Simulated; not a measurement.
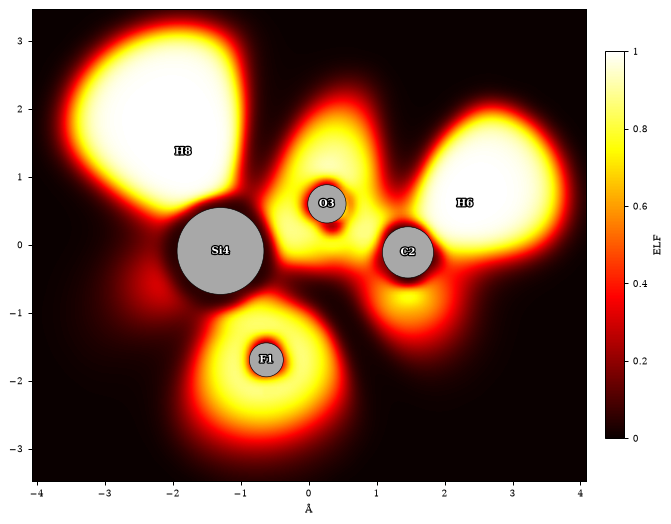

*CH$_{6}$FOSi (charge −1). ELF on the plane of atoms F1, Si4 and O3. Grey discs cover the atomic cores.*

Geometry: PBE0-D4/def2-TZVPD.

Computed with RKS PBE0-D4/def2-TZVPPD.

```xyz
10

F     0.2171   -0.7008   -1.4461
C    -1.1722    0.9778    0.0019
O    -0.1485    0.3856    0.7331
Si    0.9656   -0.7616    0.1212
H    -0.8033    1.5505   -0.8604
H    -1.7155    1.6695    0.6629
H    -1.8924    0.2469   -0.3914
H     1.6005   -0.7783    1.5475
H     2.2739   -0.3346   -0.5288
H     0.6749   -2.2551    0.1601
```

**What do the fields say about this system?**

- The plane passes through F, C, O, Si and H nuclei.
- C–O (1.39 Å): the ELF peaks at about 0.85 between the atoms: a shared but strongly polarised pair.
- Si–O (1.71 Å): the ELF peaks at about 0.85 between the atoms (a polar covalent bond).
- Si–F (1.74 Å): the ELF peaks at about 0.85 in the valence shell of F, 0.6 Å from its nucleus, and is about 0.50 at the midpoint.
- C–H (1.10 Å): the ELF climbs to about 1 towards the hydrogen, as it does in any bond to H; a covalent bond by its length.
- The ELF also peaks beside F1 and O3, away from the bonds: lone-pair regions.

The PBE0-D4/def2-TZVPPD run behind this (10 atoms in its input) took 2.3 s of wall time on 4 threads of Intel Xeon Platinum 8488C. Command: `dft run in.yaml --threads 4 --pin off --events-out ev --progress --plain --max-ram 9574MiB`. The host was shared, and the program was a development build.
